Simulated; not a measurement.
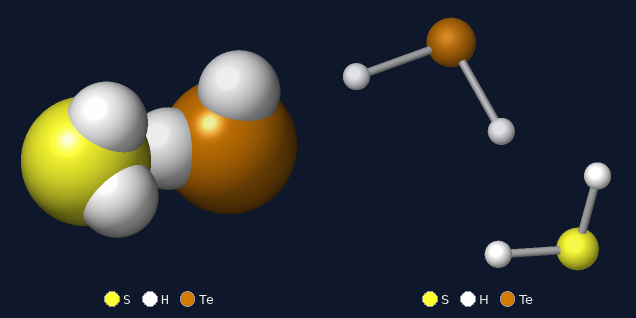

Simulated data, not a measurement (program: the program).

Two views of one molecule.

Description:

The species is H₄STe. SMILES: `S.[TeH2]`. Judged by distances it falls into 2 fragments: H2S, H2Te. It has no ring. Coordination: 1 S bent; 1 Te bent.

Cost: the run behind this (6 atoms in its input) took 9 s (wall time) on 2 threads of Arm Neoverse V1. The host was shared, and the program was a development build.
